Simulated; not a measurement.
## Nudged elastic band, with input and output: C2H8FOPSi

- system: C2H8FOPSi
- method: RKS PBE0-D4/def2-SVP

It belongs to a series of runs on one base structure; here: band between the two ends. Figures and captions count atoms from 1; the log counts them from 0 in places.

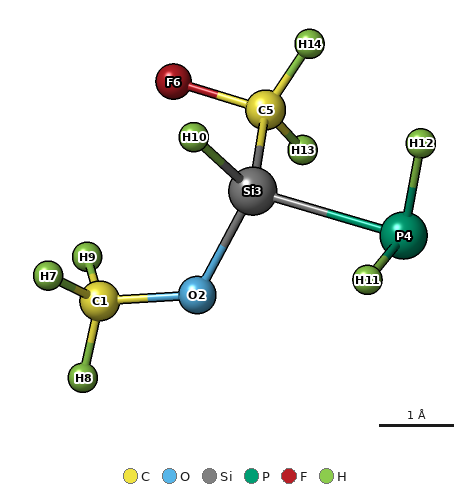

Fig. 1: The starting structure (ball-and-stick view, seen at a tilt; atoms are numbered from 1 in the order of the input).

Results in brief

| quantity | value |
| --- | --- |
| outcome | converged |
| highest image above the start | 0.117 eV |
| highest image above the end | 0.070 eV |
| hardware | 2 threads of Arm Neoverse V1, 24 GiB of memory available, shared host |
| wall time | 4.2 min (CPU time 8.2 min) |
| peak memory | 0.34 GiB |

Remarks

Whether the highest image is a saddle point, and of what order, was not checked.

Input file
```yaml
crystal:
  periodic: [false, false, false]
  atoms:
    - { symbol: C, position_ang: [-0.144554, -1.506829, 1.640272] }
    - { symbol: O, position_ang: [-0.723254, -0.970883, 0.47733] }
    - { symbol: Si, position_ang: [0.080488, 0.020233, -0.587166] }
    - { symbol: P, position_ang: [-1.397167, 0.432433, -2.240809] }
    - { symbol: C, position_ang: [0.51556, 1.666097, 0.250351] }
    - { symbol: F, position_ang: [1.42665, 1.435119, 1.269709] }
    - { symbol: H, position_ang: [0.704165, -2.174752, 1.403137] }
    - { symbol: H, position_ang: [-0.906251, -2.098575, 2.170274] }
    - { symbol: H, position_ang: [0.222745, -0.717603, 2.318551] }
    - { symbol: H, position_ang: [1.355531, -0.629157, -1.03031] }
    - { symbol: H, position_ang: [-1.328454, -0.906879, -2.73231] }
    - { symbol: H, position_ang: [-0.376236, 0.90084, -3.127548] }
    - { symbol: H, position_ang: [-0.391524, 2.128942, 0.679346] }
    - { symbol: H, position_ang: [0.949302, 2.391813, -0.461929] }
basis:
  gaussian: { orbitals: def2-SVP }
hamiltonian:
  xc: pbe0
  dispersion: d4
neb:
  order_check: false
  images: 7
  f_tol: 0.05
  max_iterations: 49
  initial_path: idpp
  final_atoms:
    - { symbol: C, position_ang: [-0.05955813, -1.57598899, 1.68192232] }
    - { symbol: O, position_ang: [-0.70413262, -0.98987431, 0.58597663] }
    - { symbol: Si, position_ang: [0.03535357, -0.02370731, -0.54782528] }
    - { symbol: P, position_ang: [-1.54838544, 0.40256349, -2.0858184] }
    - { symbol: C, position_ang: [0.60481245, 1.63908453, 0.16939296] }
    - { symbol: F, position_ang: [-0.47937857, 2.43901189, 0.46210022] }
    - { symbol: H, position_ang: [0.85443719, -2.12411901, 1.38507725] }
    - { symbol: H, position_ang: [-0.74664973, -2.29396281, 2.1548655] }
    - { symbol: H, position_ang: [0.22279089, -0.8274342, 2.44493297] }
    - { symbol: H, position_ang: [1.26954909, -0.71101086, -1.0588489] }
    - { symbol: H, position_ang: [-1.28546062, -0.79647891, -2.81823588] }
    - { symbol: H, position_ang: [-0.64023171, 1.17801766, -2.87471903] }
    - { symbol: H, position_ang: [1.25706986, 2.16094234, -0.55618156] }
    - { symbol: H, position_ang: [1.20678477, 1.49375549, 1.08625919] }
```

Command:
```bash
dft run input.yaml --threads 2 --pin off --max-ram 3072MiB --backend cpu --events-out ev --progress --plain --runs-dir out
```

What the program printed
```
Engine: dft, aarch64-unknown-linux-gnu
Functional definition: PBE0
  parameter a = 0.25
  parameter kappa = 0.804
  parameter beta = 0.06672455060314922
  exchange = (1 - a)*pbe_x(kappa = kappa, mu = beta*pi^2/3) + a*exact_x
  correlation = pbe_c(beta = beta)
1393 factors; integrals over basis functions are off by at most 3.2e-4 eV
mean field evaluation 1: about -24105.6231 eV, gradient 4.7e1 eV
mean field evaluation 2: about -24102.0616 eV, gradient 6.5e1 eV
mean field evaluation 4: about -24110.3028 eV, gradient 2.6e0 eV
mean field evaluation 8: about -24110.3414 eV, gradient 1.3e-1 eV
mean field evaluation 16: about -24110.3415 eV, gradient 2.6e-5 eV
mean field -24110.34147606 eV, -886.0387066689 hartree, gradient 2.6e-5 eV, S^2 0.000000; 0 other end points of the search recorded, 0 dependent functions left out
the calculation of the forces begins
reference -24110.34150453 eV, -886.0387077152 hartree; 33, 33 occupied and 99, 99 virtual orbitals, 1393 factors
1393 factors; integrals over basis functions are off by at most 9.0e-4 eV
mean field evaluation 32: about -24110.2938 eV, gradient 2.6e-5 eV
mean field -24110.29380704 eV, -886.0369548645 hartree, gradient 7.1e-6 eV, S^2 0.000000; 0 other end points of the search recorded, 0 dependent functions left out
[... from here on the field's lines of each further geometry are left out, up to the last ...]
NEB iter   1: max|band force component| = 2.231e0 eV/Å  barrier→ = 0.3680 eV  barrier← = 0.3215 eV  Δτ_max = 0.2000 Å  (238 SCF iters)
NEB iter   2: max|band force component| = 5.990e-1 eV/Å  barrier→ = 0.1547 eV  barrier← = 0.1082 eV  Δτ_max = 0.1104 Å  (195 SCF iters)
NEB iter   3: max|band force component| = 2.880e-1 eV/Å  barrier→ = 0.1291 eV  barrier← = 0.0827 eV  CI = image 4  Δτ_max = 0.0709 Å  (201 SCF iters)
NEB iter   4: max|band force component| = 1.258e-1 eV/Å  barrier→ = 0.1187 eV  barrier← = 0.0723 eV  CI = image 4  Δτ_max = 0.1205 Å  (201 SCF iters)
NEB iter   5: max|band force component| = 1.160e-1 eV/Å  barrier→ = 0.1173 eV  barrier← = 0.0709 eV  CI = image 4  Δτ_max = 0.0599 Å  (202 SCF iters)
NEB iter   6: max|band force component| = 7.353e-2 eV/Å  barrier→ = 0.1171 eV  barrier← = 0.0706 eV  CI = image 4  Δτ_max = 0.0507 Å  (201 SCF iters)
the calculation of the forces begins
reference -24110.28946125 eV, -886.0367951596 hartree; 33, 33 occupied and 99, 99 virtual orbitals, 1393 factors
1393 factors; integrals over basis functions are off by at most 5.1e-4 eV
mean field -24110.22292458 eV, -886.0343499822 hartree, gradient 2.7e-5 eV, S^2 0.000000; 1 other end points of the search recorded, 0 dependent functions left out
the calculation of the forces begins
reference -24110.22295304 eV, -886.0343510282 hartree; 33, 33 occupied and 99, 99 virtual orbitals, 1393 factors
NEB iter   7: max|band force component| = 3.844e-2 eV/Å  barrier→ = 0.1169 eV  barrier← = 0.0705 eV  CI = image 4  Δτ_max = 0.0000 Å  (379 SCF iters)
```

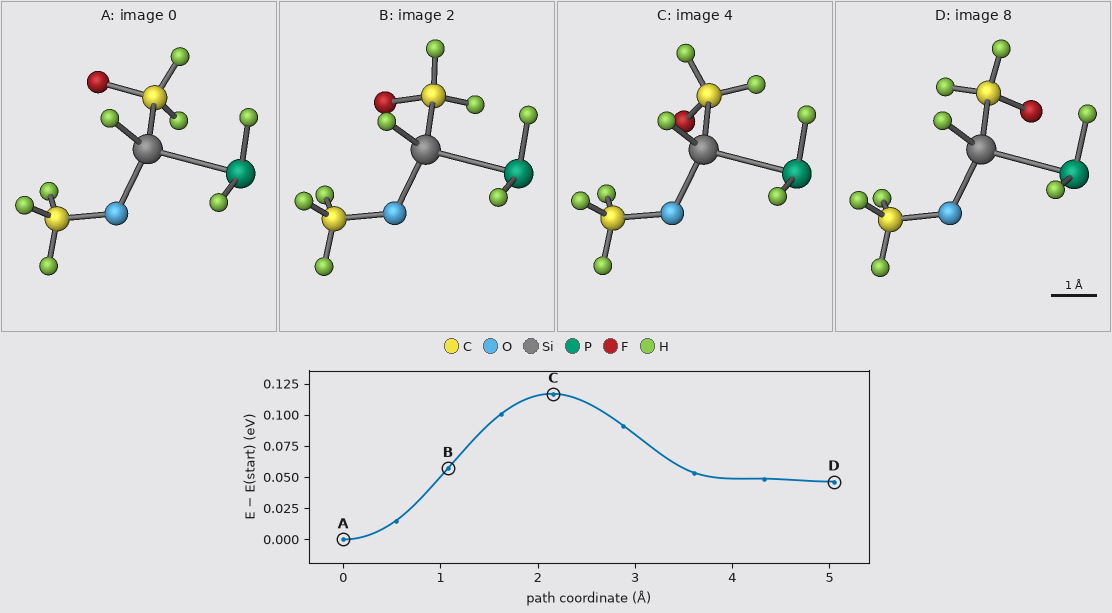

Fig. 2: Images of the last band (counted from 0; ball-and-stick, seen at a tilt) above the energy along the path; the line is a cubic interpolation that uses the forces. The highest image is number 4, 0.117 eV above the start and 0.070 eV above the end (the climbing image); the end lies 0.046 eV above the start. The path is 5.05 Å long. The band converged in 7 iterations.

```
Total energy: -24110.50407560 eV, -886.0446820917 hartree
Atom 0 at     0.301370    -1.562351     1.583735 Å, force    -0.010608    -0.004245     0.001298 eV/Å
Atom 1 at    -0.548894    -1.039910     0.593810 Å, force     0.014734    -0.001181    -0.002244 eV/Å
Atom 2 at    -0.057888     0.006024    -0.595409 Å, force    -0.000801     0.003252     0.003855 eV/Å
Atom 3 at    -1.876646     0.392113    -1.866810 Å, force     0.003660    -0.005097     0.003444 eV/Å
Atom 4 at     0.512628     1.664295     0.185927 Å, force    -0.003347     0.009077    -0.007596 eV/Å
Atom 5 at     0.417764     1.589689     1.562611 Å, force     0.001327    -0.002648     0.009427 eV/Å
Atom 6 at     1.168012    -2.090298     1.143826 Å, force    -0.000743    -0.000060     0.000637 eV/Å
Atom 7 at    -0.266878    -2.287729     2.184986 Å, force    -0.000038     0.000409    -0.000136 eV/Å
Atom 8 at     0.674963    -0.769577     2.251792 Å, force     0.000238     0.002453     0.000950 eV/Å
Atom 9 at     1.088711    -0.588514    -1.360188 Å, force    -0.001312     0.000048    -0.001380 eV/Å
Atom 10 at    -1.772868    -0.849407    -2.565840 Å, force    -0.001591     0.001402    -0.003352 eV/Å
Atom 11 at    -1.098426     1.097806    -2.840370 Å, force    -0.001262     0.003684     0.002717 eV/Å
Atom 12 at    -0.111741     2.507426    -0.161912 Å, force    -0.000138    -0.002756    -0.006072 eV/Å
Atom 13 at     1.556894     1.901231    -0.087260 Å, force    -0.000120    -0.004339    -0.001547 eV/Å
Dipole moment:     0.374399    -0.022004    -0.252343 e Å
this run last wrote the band of iteration 7 to [file]
```

The last band as extended XYZ (Å, eV, eV/Å)
```
14
Properties=species:S:1:pos:R:3:forces:R:3 image=0 energy=-24110.62097
C    -0.1446   -1.5068    1.6403    0.0040  -0.0113   0.0067
O    -0.7233   -0.9709    0.4773   -0.0011  -0.0017  -0.0010
Si    0.0805    0.0202   -0.5872    0.0028  -0.0036   0.0000
P    -1.3972    0.4324   -2.2408    0.0030  -0.0019  -0.0072
C     0.5156    1.6661    0.2504   -0.0060  -0.0011   0.0042
F     1.4266    1.4351    1.2697    0.0012  -0.0003  -0.0007
H     0.7042   -2.1748    1.4031   -0.0074   0.0065   0.0028
H    -0.9063   -2.0986    2.1703    0.0064   0.0070  -0.0027
H     0.2227   -0.7176    2.3186   -0.0006  -0.0027  -0.0020
H     1.3555   -0.6292   -1.0303   -0.0016   0.0008  -0.0016
H    -1.3285   -0.9069   -2.7323   -0.0014   0.0035   0.0009
H    -0.3762    0.9008   -3.1275   -0.0016   0.0013   0.0036
H    -0.3915    2.1289    0.6793    0.0001   0.0025  -0.0013
H     0.9493    2.3918   -0.4619    0.0022   0.0010  -0.0018
14
Properties=species:S:1:pos:R:3:forces:R:3 image=1 energy=-24110.60610
C    -0.0401   -1.5416    1.6419   -0.0173   0.0132  -0.0270
O    -0.7095   -0.9442    0.5586   -0.0026  -0.0138   0.0093
Si    0.0318    0.0213   -0.5703    0.0142   0.0103   0.0066
P    -1.5202    0.4219   -2.1576    0.0004  -0.0048   0.0011
C     0.5147    1.6855    0.2087    0.0012  -0.0036   0.0100
F     1.2295    1.4469    1.3727    0.0304   0.0003  -0.0191
H     0.8385   -2.1242    1.3083   -0.0026  -0.0015   0.0064
H    -0.7344   -2.2298    2.1466   -0.0059   0.0008   0.0027
H     0.3052   -0.7886    2.3691   -0.0024   0.0026   0.0061
H     1.2769   -0.6535   -1.0606   -0.0001  -0.0018   0.0003
H    -1.4050   -0.8844   -2.7229    0.0071  -0.0022  -0.0030
H    -0.5535    0.9868   -3.0488    0.0058   0.0008  -0.0034
H    -0.3837    2.2794    0.4548   -0.0037  -0.0110   0.0284
H     1.1369    2.2953   -0.4718   -0.0244   0.0107  -0.0185
14
Properties=species:S:1:pos:R:3:forces:R:3 image=2 energy=-24110.56367
C     0.0753   -1.5622    1.6305   -0.0289   0.0117  -0.0292
O    -0.6632   -0.9603    0.5947    0.0000  -0.0120   0.0134
Si    0.0013    0.0163   -0.5702    0.0230   0.0104   0.0158
P    -1.6388    0.4117   -2.0666    0.0024  -0.0072  -0.0009
C     0.5084    1.6900    0.1915   -0.0150   0.0040  -0.0072
F     0.9648    1.4884    1.4830    0.0584  -0.0075  -0.0072
H     0.9474   -2.1195    1.2405   -0.0046  -0.0008   0.0043
H    -0.5767   -2.2748    2.1569   -0.0079  -0.0025   0.0010
H     0.4390   -0.8128    2.3512   -0.0028   0.0003   0.0114
H     1.2189   -0.6498   -1.1384   -0.0004  -0.0076   0.0040
H    -1.5128   -0.8657   -2.6922    0.0126  -0.0016  -0.0045
H    -0.7364    1.0442   -2.9801    0.0086   0.0033  -0.0017
H    -0.3488    2.3861    0.2214   -0.0165  -0.0091   0.0390
H     1.3086    2.1792   -0.3934   -0.0288   0.0185  -0.0381
14
Properties=species:S:1:pos:R:3:forces:R:3 image=3 energy=-24110.52049
C     0.1915   -1.5687    1.6100   -0.0194   0.0005  -0.0129
O    -0.6068   -0.9979    0.6020    0.0041  -0.0016   0.0112
Si   -0.0269    0.0105   -0.5798    0.0090   0.0046   0.0105
P    -1.7574    0.4008   -1.9699    0.0045  -0.0080   0.0005
C     0.5055    1.6837    0.1867   -0.0117   0.0039  -0.0173
F     0.6846    1.5388    1.5502    0.0393  -0.0058   0.0085
H     1.0565   -2.1138    1.1880   -0.0040  -0.0015   0.0012
H    -0.4200   -2.2877    2.1751   -0.0056  -0.0024  -0.0002
H     0.5687   -0.8016    2.3047   -0.0008  -0.0013   0.0074
H     1.1586   -0.6259   -1.2440    0.0003  -0.0065   0.0043
H    -1.6386   -0.8556   -2.6387    0.0091   0.0015  -0.0056
H    -0.9171    1.0773   -2.9113    0.0053   0.0046  -0.0006
H    -0.2604    2.4611    0.0135   -0.0176  -0.0027   0.0214
H     1.4488    2.0499   -0.2577   -0.0126   0.0147  -0.0284
14
Properties=species:S:1:pos:R:3:forces:R:3 image=4 energy=-24110.50405
C     0.3014   -1.5624    1.5837   -0.0106  -0.0042   0.0013
O    -0.5489   -1.0399    0.5938    0.0147  -0.0012  -0.0022
Si   -0.0579    0.0060   -0.5954   -0.0008   0.0033   0.0039
P    -1.8766    0.3921   -1.8668    0.0037  -0.0051   0.0034
C     0.5126    1.6643    0.1859   -0.0033   0.0091  -0.0076
F     0.4178    1.5897    1.5626    0.0013  -0.0026   0.0094
H     1.1680   -2.0903    1.1438   -0.0007  -0.0001   0.0006
H    -0.2669   -2.2877    2.1850    0.0000   0.0004  -0.0001
H     0.6750   -0.7696    2.2518    0.0002   0.0025   0.0009
H     1.0887   -0.5885   -1.3602   -0.0013   0.0000  -0.0014
H    -1.7729   -0.8494   -2.5658   -0.0016   0.0014  -0.0034
H    -1.0984    1.0978   -2.8404   -0.0013   0.0037   0.0027
H    -0.1117    2.5074   -0.1619   -0.0001  -0.0028  -0.0061
H     1.5569    1.9012   -0.0873   -0.0001  -0.0043  -0.0015
14
Properties=species:S:1:pos:R:3:forces:R:3 image=5 energy=-24110.52962
C     0.4124   -1.5389    1.5535   -0.0114  -0.0038  -0.0072
O    -0.4649   -1.1142    0.5425    0.0251  -0.0212   0.0002
Si   -0.0851   -0.0042   -0.6290   -0.0049   0.0231  -0.0036
P    -2.0080    0.3907   -1.7325    0.0046  -0.0017   0.0018
C     0.5370    1.6122    0.1883   -0.0021   0.0024  -0.0061
F     0.1062    1.6645    1.4999   -0.0270   0.0038   0.0031
H     1.3186   -2.0183    1.1388    0.0049   0.0048   0.0021
H    -0.1066   -2.2828    2.1765    0.0032   0.0034   0.0006
H     0.7193   -0.6999    2.2000    0.0001   0.0074   0.0038
H     1.0079   -0.5169   -1.5205   -0.0001   0.0059  -0.0103
H    -1.9364   -0.8304   -2.4717   -0.0087   0.0018   0.0085
H    -1.3155    1.1313   -2.7446   -0.0093   0.0017   0.0048
H     0.1615    2.5061   -0.3429    0.0241  -0.0053  -0.0241
H     1.6405    1.6716    0.1706    0.0016  -0.0223   0.0263
14
Properties=species:S:1:pos:R:3:forces:R:3 image=6 energy=-24110.56726
C     0.5070   -1.5091    1.5160   -0.0114  -0.0131   0.0020
O    -0.3740   -1.1957    0.4697    0.0303  -0.0197   0.0038
Si   -0.1072   -0.0158   -0.6671   -0.0129   0.0108   0.0197
P    -2.1253    0.4015   -1.5754    0.0364   0.0012  -0.0053
C     0.5699    1.5476    0.1815   -0.0026   0.0266   0.0185
F    -0.1113    1.7708    1.3630   -0.0057  -0.0017  -0.0113
H     1.4815   -1.8766    1.1441    0.0014   0.0064  -0.0003
H     0.0577   -2.3082    2.1248    0.0001   0.0017  -0.0025
H     0.6841   -0.6386    2.1713   -0.0039   0.0040   0.0010
H     0.9271   -0.4408   -1.6672   -0.0093   0.0011  -0.0201
H    -2.1158   -0.8048   -2.3428   -0.0027   0.0064   0.0103
H    -1.5283    1.1653   -2.6300   -0.0234   0.0014  -0.0080
H     0.4738    2.4399   -0.4645    0.0173  -0.0124  -0.0200
H     1.6476    1.4354    0.4055   -0.0137  -0.0129   0.0120
14
Properties=species:S:1:pos:R:3:forces:R:3 image=7 energy=-24110.57216
C     0.6030   -1.5824    1.4710   -0.0080  -0.0084  -0.0028
O    -0.3712   -1.1629    0.5560   -0.0029  -0.0085   0.0056
Si   -0.1465    0.0004   -0.6091    0.0123   0.0306   0.0013
P    -2.2010    0.3995   -1.4355    0.0206  -0.0140  -0.0037
C     0.5512    1.5990    0.1392    0.0029   0.0055   0.0117
F    -0.3012    2.0973    1.1023    0.0019  -0.0007  -0.0021
H     1.5289   -1.9242    0.9713    0.0004   0.0039  -0.0007
H     0.2014   -2.4274    2.0504    0.0029  -0.0002   0.0002
H     0.8688   -0.7803    2.1832   -0.0008   0.0003   0.0001
H     0.8635   -0.4545   -1.6226   -0.0078  -0.0074  -0.0059
H    -2.1851   -0.7834   -2.2381   -0.0150   0.0033  -0.0017
H    -1.6741    1.2129   -2.4897    0.0019  -0.0034   0.0043
H     0.7071    2.3640   -0.6448   -0.0034  -0.0046  -0.0060
H     1.5423    1.4128    0.5954   -0.0049   0.0036  -0.0001
14
Properties=species:S:1:pos:R:3:forces:R:3 image=8 energy=-24110.57450
C     0.1656   -1.5264    1.7200    0.0006  -0.0022   0.0051
O    -0.6219   -0.9655    0.7074    0.0015   0.0016  -0.0051
Si   -0.0418   -0.0399   -0.5466    0.0058  -0.0067  -0.0016
P    -1.8218    0.3581   -1.8613   -0.0009   0.0090   0.0007
C     0.6322    1.6370    0.0343    0.0040  -0.0040   0.0007
F    -0.3957    2.4560    0.4510   -0.0115   0.0045   0.0044
H     1.0259   -2.0921    1.3154    0.0001   0.0004   0.0000
H    -0.4532   -2.2234    2.3052    0.0012   0.0011  -0.0015
H     0.5561   -0.7591    2.4136   -0.0019  -0.0012  -0.0023
H     1.1049   -0.7541   -1.2037   -0.0037   0.0021   0.0044
H    -1.6709   -0.8641   -2.5870    0.0003  -0.0013   0.0024
H    -1.0278    1.1013   -2.7917    0.0007  -0.0032  -0.0006
H     1.1801    2.1311   -0.7902    0.0024   0.0013  -0.0074
H     1.3552    1.5119    0.8624    0.0015  -0.0014   0.0008
```
